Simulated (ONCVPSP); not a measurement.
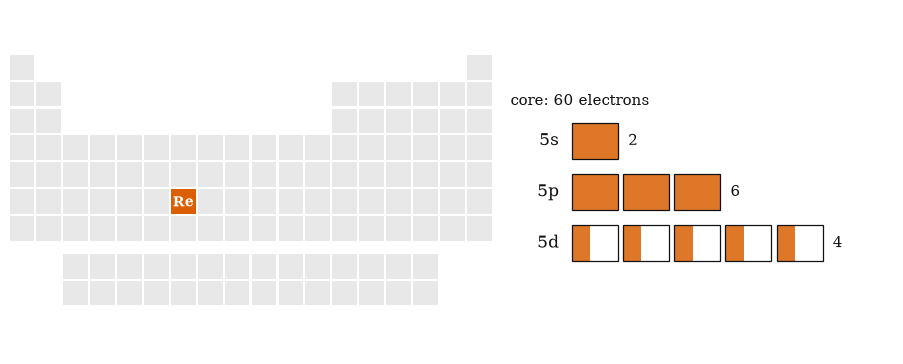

*Left, the place of rhenium in the periodic table; right, the valence shells of the reference configuration: a box for each of the 2l + 1 orbitals, shaded by the share of the shell that is filled, with the electron count at the right.*

**Pseudopotential generation for Re**

Rhenium (Re, Z = 75), core [Kr] 4d10 4f14, reference valence 5s2 5p6 5d4 (an ion of charge +3), valence charge 15. Level asked for: ONCV potential, PBEsol, scalar-relativistic, made with ONCVPSP 4.0.1.

Input file:
```
# ATOM AND REFERENCE CONFIGURATION
# atsym  z   nc   nv     iexc    psfile
  Re 75.00   10    3  -116133      upf
#
#   n    l    f
    1    0    2.00
    2    0    2.00
    2    1    6.00
    3    0    2.00
    3    1    6.00
    3    2   10.00
    4    0    2.00
    4    1    6.00
    4    2   10.00
    4    3   14.00
    5    0    2.00
    5    1    6.00
    5    2    4.00
#
# PSEUDOPOTENTIAL AND OPTIMIZATION
# lmax
    2
#
#   l,   rc,      ep,       ncon, nbas, qcut
    0    1.10    0.00    4    7    6.90
    1    1.80    0.00    4    7    9.70
    2    1.95    0.00    4    9    7.30
#
# LOCAL POTENTIAL
# lloc, lpopt,  rc(5),   dvloc0
    4    3    0.95   -1.00
#
# VANDERBILT-KLEINMAN-BYLANDER PROJECTORs
# l, nproj, debl
    0    2    2.00
    1    2    3.80
    2    2    0.90
#
# MODEL CORE CHARGE
# icmod, fcfact, rcfact
    1    0.35    0.00
#
# LOG DERIVATIVE ANALYSIS
# epsh1, epsh2, depsh
   -6.00    5.00    0.04
#
# OUTPUT GRID
# rlmax, drl
    6.00    0.01
#
# TEST CONFIGURATIONS
# ncnf
    4
# nvcnf
#   n    l    f
    4
    5    0    2.00
    5    1    6.00
    5    2    5.00
    6    0    2.00
#
    4
    5    0    2.00
    5    1    6.00
    5    2    5.00
    6    0    1.00
#
    3
    5    0    2.00
    5    1    6.00
    5    2    5.00
#
    5
    5    0    2.00
    5    1    6.00
    5    2    5.00
    6    0    1.00
    6    1    1.00
#
```

Hardware: 1 CPU thread, shared host.

Run as:
```bash
oncvpsp.x < Re.dat > Re.out
```

Log (extracts):
```
ONCVPSP  (Optimized Norm-Conservinng Vanderbilt PSeudopotential)
scalar-relativistic version 4.0.1

#   n    l    f        energy (Ha)
    1    0    2.00    -2.6338820E+03
    2    0    2.00    -4.5758693E+02
    2    1    6.00    -3.9948097E+02
    3    0    2.00    -1.0677896E+02
    3    1    6.00    -8.9649187E+01
    3    2   10.00    -7.0232902E+01
    4    0    2.00    -2.3143617E+01
    4    1    6.00    -1.7525140E+01
    4    2   10.00    -1.0479741E+01
    4    3   14.00    -2.6573904E+00
    5    0    2.00    -4.2289886E+00
    5    1    6.00    -2.8139553E+00
    5    2    4.00    -1.2159701E+00

Reference configufation results
  iterations    25
  all-electron total energy (Ha)   -1.66854423D+04

Begin loop to  construct optimized pseudo wave functions
and semi-local pseudopoentials for all angular momenta

WARNING wellstate: negative energy specified for n= 6 l=  0
WARNING scattering state with energy  0.25000000
WARNING will be used for the first projector

   Wellstate for l =  0  n =  8
     eigenvalue =   0.2500
     asymptotic potential =   0.7500
     half-point radius =  5.2513

Calculating optimized projector #   1

 for l=   0

    Fraction of norm inside rc  0.616850
    Optimizing pswf for qcut=   6.90 a_B^-1,  ecut=  23.81 Ha
    Residual kinetic energy error=  1.05D-02 Ha
 ERROR pspot:  first pseudo wave function has node,          program will stop
 ERROR pspot: try changing psp parameters for this l
```

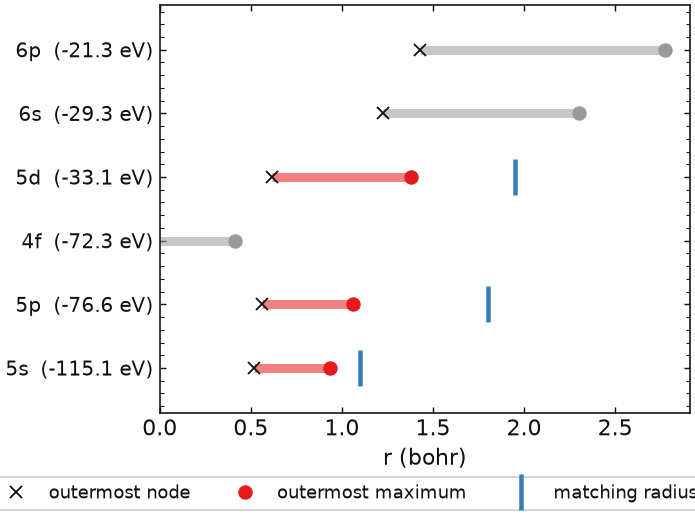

*Outer shells of the all-electron reference atom: each bar runs from the outermost node (or the nucleus) to the outermost maximum of u(r); the tick is the radius chosen for the pseudo-wave. Shells without a tick have no pseudo-wave of their own. Levels, nodes and maxima are from ld1.x, scalar-relativistic.*

- Radii against the shells: 5s: 1.10 bohr, outside the maximum; 5p: 1.80 bohr, outside the maximum; 5d: 1.95 bohr, outside the maximum.

What the run reported:

| quantity | value |
| --- | --- |
| outcome | ended with an error |

Diagnosis:

The generator stopped with the message “ERROR pspot: first pseudo wave function has node, program will stop”. In words: the optimised pseudo-wave of the first projector has a node, so the radial equation cannot be inverted for a potential. It was at work on the s channel when it stopped.

Time and hardware: the ONCVPSP run behind this lasted 0.21 s of wall time on one thread (processor not recorded).
